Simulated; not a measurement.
LaSi: single-point calculation

LaSi (Pnma, 8 atoms in the cell), computed with DFT PBEsol, scalar-relativistic, plane waves, PAW, no spin polarisation.

The structure was built on a prototype by a generator; it need not be a known phase. Figures and captions count atoms from 1; the log counts them from 0 in places.

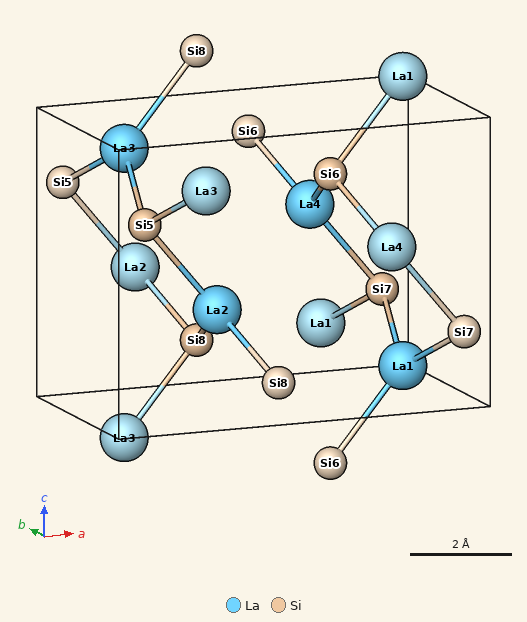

**Figure 1.** The input geometry (ball-and-stick view of the cell of the calculation, seen slightly off an axis; neighbours outside the cell are drawn fainter; atoms are numbered from 1 in the order of the input). An atom can appear more than once, as a periodic image. Near neighbours in the periodic cell (some may lie outside the picture): La has 3 Si at 2.43 to 2.45 Å; Si has 3 La at 2.43 to 2.45 Å.

Results in brief:

| quantity | value |
| --- | --- |
| outcome | converged |
| space group (tolerance 0.01 Å) | Pnma (62) |
| electrons treated | 60 |
| free energy | −27120.5010 eV |
| Fermi energy | 10.009 eV |
| gap on the k-point mesh | none (metallic) |
| pressure | 26.76 GPa |
| largest force (length of the vector) | 4.994 eV/Å |
| hardware | 8 threads of Intel Xeon (Sapphire Rapids), 192 GiB of memory available, shared host |
| wall time | 2.2 s (CPU time 14 s) |
| peak memory | 0.91 GiB |

Input file:
```yaml
crystal:
  lattice:
    - [8.01099958, 0.0, 0.0]
    - [0.0, 4.29488713, 0.0]
    - [0.0, 0.0, 5.90875001]
  atoms:
    - { symbol: La, position: [0.82, 0.25, 0.125] }
    - { symbol: La, position: [0.32, 0.25, 0.375] }
    - { symbol: La, position: [0.18, 0.75, 0.875] }
    - { symbol: La, position: [0.68, 0.75, 0.625] }
    - { symbol: Si, position: [0.125, 0.25, 0.69] }
    - { symbol: Si, position: [0.625, 0.25, 0.81] }
    - { symbol: Si, position: [0.875, 0.75, 0.31] }
    - { symbol: Si, position: [0.375, 0.75, 0.19] }
basis:
  ecutwfc: 420
kpoints:
  mp_grid: { grid: [2, 4, 4] }
hamiltonian:
  xc: pbesol
scf:
  occupations: { method: gaussian, width: 0.1 }
output:
  forces: true
  stress: true
  eigenvalues: true
```

Command:
```bash
dft run input.yaml --threads 8 --pin off --max-ram 14336MiB --backend cpu --events-out ev --progress --plain --runs-dir out
```

What the program printed:
```
Engine: dft, x86_64-unknown-linux-gnu
Pseudopotentials: kind: paw
Pseudopotential: La, paw, valence charge 11, recommended cutoff 420 eV (normal), La.paw
Pseudopotential: Si, paw, valence charge 4, recommended cutoff 420 eV (normal), Si.paw
Functional definition: PBEsol
  exchange = pbesol_x
  correlation = pbesol_c
Crystal: 8 atoms, lattice volume = 203.298 Å³
Basis set: ecut = 420 eV, 3963 PW (Γ), exchange–correlation on 108×60×80 points (8 copies of the dense FFT grid, shifted against one another)
Bands: 38, of which v1, the nominal top of the filled ones, is band 30 counted from 1 (29 counted from 0)
Symmetry: 8 space group operations
Space group: Pnma (ITA 62), of the structure as read, at distance tolerance 5.9e-5 Å
k-points: 18 of 32
Non-local potential: La, projectors of the file, l = 0: 3, l = 1: 2, l = 2: 2, l = 3: 3
Non-local potential: Si, projectors of the file, l = 0: 2, l = 1: 2, l = 2: 2
PAW form: soft (Blöchl's): semilocal exchange-correlation on the pseudo side does not see the compensation charge
PAW frozen core: La, regenerated for the run's functional, and the local potential with it (the file was generated under x = pbe(κ = 0.804, μ = 0.2195149727645171), c = pbe(β = 0.06672455060314922))
PAW frozen core: Si, regenerated for the run's functional, and the local potential with it (the file was generated under x = pbe(κ = 0.804, μ = 0.2195149727645171), c = pbe(β = 0.06672455060314922))
PAW one-centre angular grid: La, 590 points (default); XC on 64 Gauss nodes
PAW one-centre angular grid: Si, 110 points (default); XC on 64 Gauss nodes
Initial density: superposition of atomic densities (neutral atoms: chi_scale 0, normalization atom), corrected by the library's trained network
Initial wavefunctions: pseudopotential atomic-orbital guess
Functional: x = pbesol(κ = 0.804, μ = 0.12345679012345678), c = pbesol(β = 0.046)
SCF iter   1: F=—  HF=-27120.514130 eV  |F-HF|=—  |Δ(HF+E_count)|=         —  Δρ=5.16e-3  dr2=6.00e-2  ethr=1.77e-3  ⟨swp⟩=7.6  Hψ=3749  notcnv=0
preconditioner: auto → Kerker (q_TF=auto, 2.226 Å⁻¹)  [metal: Δε(μ)=0.071 eV  Ē_g=10.044 eV  σ=0.100 eV  W_gap=0.38  n_scr=38 (ndim 8)  ℏωp=18.8 eV  f_vac=0.000  D(μ)=7.13/eV (n_scr^D=52)]
SCF iter   2: F=—  HF=-27120.505260 eV  |F-HF|=—  |Δ(HF+E_count)|=   8.87e-3  Δρ=3.02e-3  dr2=2.16e-2  ethr=1.00e-4  ⟨swp⟩=2.1  Hψ=1075  notcnv=0  defer=1
SCF iter   3: F=—  HF=-27120.501019 eV  |F-HF|=—  |Δ(HF+E_count)|=   4.24e-3  Δρ=4.23e-4  dr2=3.31e-4  ethr=3.60e-5  ⟨swp⟩=2.0  Hψ=900  notcnv=0  defer=1
SCF iter   4: F=—  HF=-27120.501038 eV  |F-HF|=—  |Δ(HF+E_count)|=   1.89e-5  Δρ=1.72e-4  dr2=6.99e-5  ethr=5.52e-7  ⟨swp⟩=2.4  Hψ=1122  notcnv=0  defer=1
SCF iter   5: F=—  HF=-27120.500987 eV  |F-HF|=—  |Δ(HF+E_count)|=   5.08e-5  Δρ=3.26e-5  dr2=2.85e-6  ethr=1.17e-7  ⟨swp⟩=2.4  Hψ=911  notcnv=0  defer=3
SCF iter   6: F=—  HF=-27120.500987 eV  |F-HF|=—  |Δ(HF+E_count)|=   2.59e-7  Δρ=7.03e-6  dr2=1.70e-7  ethr=4.75e-9  ⟨swp⟩=2.5  Hψ=1191  notcnv=0  defer=3
SCF iter   7: F=-27120.500987 eV  HF=-27120.500987 eV  |F-HF|=2.85e-9  |Δ(HF+E_count)|=   1.91e-9  Δρ=1.87e-6  dr2=1.08e-8  ethr=1.67e-10  ⟨swp⟩=11.9  Hψ=3247  notcnv=0
SCF 1 converged in 7 iterations: F = -27120.500987 eV  dr2 = 1.08e-8
  greatest PAW one-centre occupation: 0.971 electrons in one spin orbital (limit 2), on the La atom at site 3 (counted from 0), in its partial waves of l = 0
SCF converged after 7 iterations
Free energy (F): -27120.500987 eV
Harris-Foulkes:  -27120.500987 eV  (|F-HF|=2.85e-9)
Internal energy: -27120.463749 eV  (E = F + TS)
E sigma→0 (E₀):  -27120.482368 eV
Entropy (-TS):   -0.037238 eV (-4.655 meV/atom)
Fermi energy:    10.009034 eV
--- Per-component energies (eV) ---
  E_band       = -112.919571
  E_kinetic    = 977.800434
  E_local      = -1657.210317  (includes V_loc(G=0)·N_el)
  E_nonlocal   = 505.782655
  E_hartree    = 563.331285
  E_xc         = -789.730898
  E_vxc        = -798.590579  (∫ρ·V_xc dr)
  E_paw        = -23310.985715  (= ΣΔE_a)
  E_vpaw       = -267.362964  (= ΣTr[D̂ρ^β])
  E_aug_tail   = 0.000029  (compensation charges beyond the density's cutoff)
  E_ewald      = -3410.255502
  E_core_change = 0.804280  (= ΣΔE_core)
  E_smearing   = -0.037238  (= −TS)
  E_closure    = 0.000000  (closes the sum)
  Σ components = -27120.500987   (vs F -27120.500987, Δ=0.00e0)
--- Forces (eV/Å), atoms counted from 1 ---
  atom   1  La     1.14861481     0.00000000    -0.08786557
  atom   2  La     1.14861481     0.00000000     0.08786557
  atom   3  La    -1.14861481     0.00000000     0.08786557
  atom   4  La    -1.14861481     0.00000000    -0.08786557
  atom   5  Si    -4.99360393     0.00000000     0.00308260
  atom   6  Si    -4.99360393     0.00000000    -0.00308260
  atom   7  Si     4.99360393     0.00000000    -0.00308260
  atom   8  Si     4.99360393     0.00000000     0.00308260
  max |Σ_I F_I| component: 1.34e-17 eV/Å
--- Stress (GPa, compression-positive) ---
        9.923504       0.000000      -0.000000
        0.000000      43.574407       0.000000
       -0.000000       0.000000      26.787251
  P = ⅓ Tr σ = 26.7617 GPa (267.617 kbar)
--- Band table (eV; the first three rows and the last of 18) ---
  k-point 0: bands = ["-21.8806", "-21.8187", "-21.7204", "-21.6878", "-6.7326", "-6.7279", "-6.3032", "-6.1522", "-5.9416", "-5.9158", "-5.8791", "-5.8578", "-5.7744", "-5.3778", "-5.3147", "-5.1730", "2.3652", "3.4751", "4.1632", "4.2985", "6.8432", "7.6983", "7.8826", "8.1193", "8.1210", "8.7888", "9.0294", "9.2359", "9.4390", "10.4177", "10.5538", "10.5965", "10.6161", "10.8604", "11.2617", "11.7836", "11.8335", "11.9839"]
  k-point 1: bands = ["-21.8578", "-21.7995", "-21.7448", "-21.7068", "-6.6756", "-6.5700", "-6.2441", "-6.1271", "-6.0998", "-5.9443", "-5.9409", "-5.8331", "-5.8319", "-5.4470", "-5.3005", "-5.2145", "2.7217", "3.5810", "4.0019", "4.1987", "6.8487", "7.4478", "8.0558", "8.3479", "8.4808", "8.7150", "8.8523", "9.2212", "9.5741", "9.9463", "10.4162", "10.6208", "10.9335", "10.9340", "11.0401", "11.8429", "12.0415", "12.1025"]
  k-point 2: bands = ["-21.8021", "-21.8021", "-21.7531", "-21.7531", "-6.4374", "-6.4374", "-6.2498", "-6.2498", "-6.0973", "-6.0973", "-5.9696", "-5.9696", "-5.6331", "-5.6331", "-5.2655", "-5.2655", "3.4545", "3.4545", "3.9004", "3.9004", "7.0288", "7.0288", "8.3985", "8.3985", "8.6281", "8.6281", "9.3455", "9.3455", "9.4245", "9.4245", "10.3908", "10.3908", "10.8779", "10.8779", "11.6049", "11.6049", "12.1341", "12.1341"]
  k-point 17: bands = ["-21.7531", "-21.7531", "-21.7531", "-21.7531", "-6.8536", "-6.8536", "-6.8536", "-6.8536", "-5.9090", "-5.9090", "-5.9090", "-5.9090", "-5.4166", "-5.4166", "-5.4166", "-5.4166", "4.4361", "4.4361", "4.4361", "4.4361", "8.1284", "8.1284", "8.1284", "8.1284", "9.3041", "9.3041", "9.3041", "9.3041", "10.0636", "10.0636", "10.0636", "10.0636", "10.9586", "10.9586", "10.9586", "10.9586", "11.9580", "11.9580"]
```

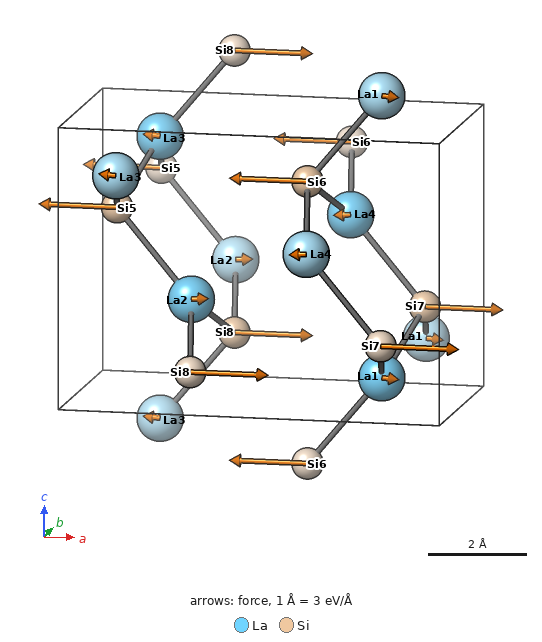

**Figure 2.** Forces on the atoms as orange arrows (ball-and-stick view of the cell of the calculation, seen slightly off an axis; neighbours outside the cell are drawn fainter; atoms are numbered from 1 in the order of the input). The largest act on all 4 Si atoms (4.99 eV/Å). The geometry is not a stationary point of this energy.

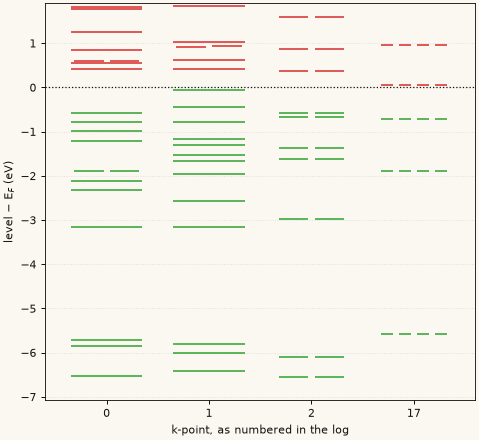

**Figure 3.** Kohn–Sham levels near the Fermi level (dotted) at the few k-points that the log prints; levels within 0.02 eV of each other stand side by side. The system is metallic on the full mesh.
